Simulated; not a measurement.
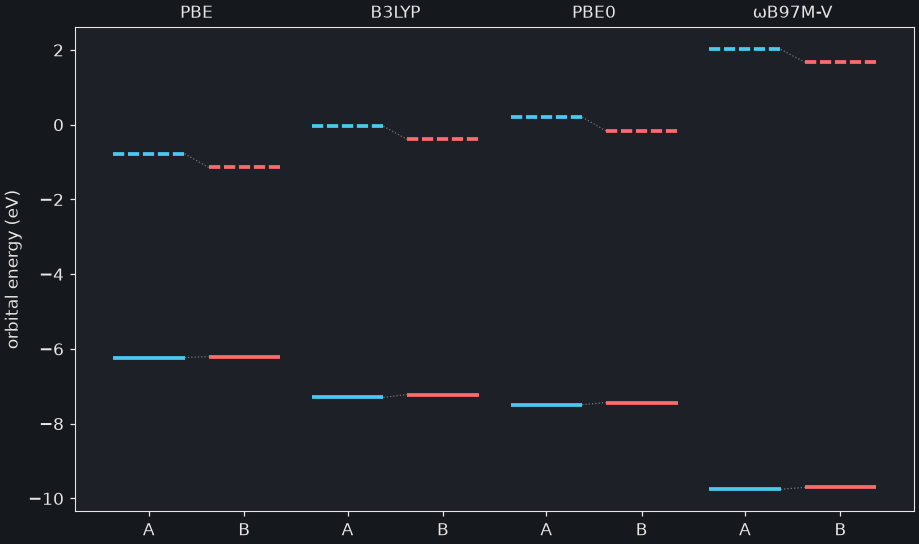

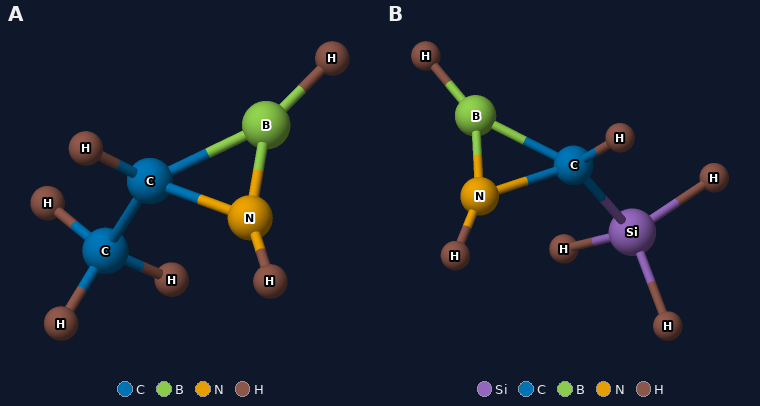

One change: A, C₂H₆BN (SMILES C[C@@H]1BN1), becomes B, CH₆BNSi (SMILES [SiH3][C@H]1BN1). CH₃ on C is replaced by SiH₃. HOMO (solid) and LUMO (dashed) computed in def2-TZVPP at PBE0-D4/def2-TZVP geometries, both minima by their frequencies, gas phase. Empty levels above zero depend strongly on the basis.

> What does the change do to HOMO and LUMO?

PBE: the HOMO rises by 0.02 eV, the LUMO falls by 0.37 eV, and the separation goes from 5.45 to 5.06 eV. B3LYP: the HOMO rises by 0.08 eV, the LUMO falls by 0.35 eV, and the separation goes from 7.25 to 6.83 eV. PBE0: the HOMO rises by 0.06 eV, the LUMO falls by 0.37 eV, and the separation goes from 7.70 to 7.27 eV. ωB97M-V: the HOMO rises by 0.05 eV, the LUMO falls by 0.34 eV, and the separation goes from 11.77 to 11.38 eV.

> Do the functionals agree on the effect?

They agree on the direction for both levels; the HOMO shift lies between 0.02 and 0.08 eV and the LUMO shift between −0.37 and −0.34 eV, while the separations themselves differ by up to 6.3 eV between functionals.
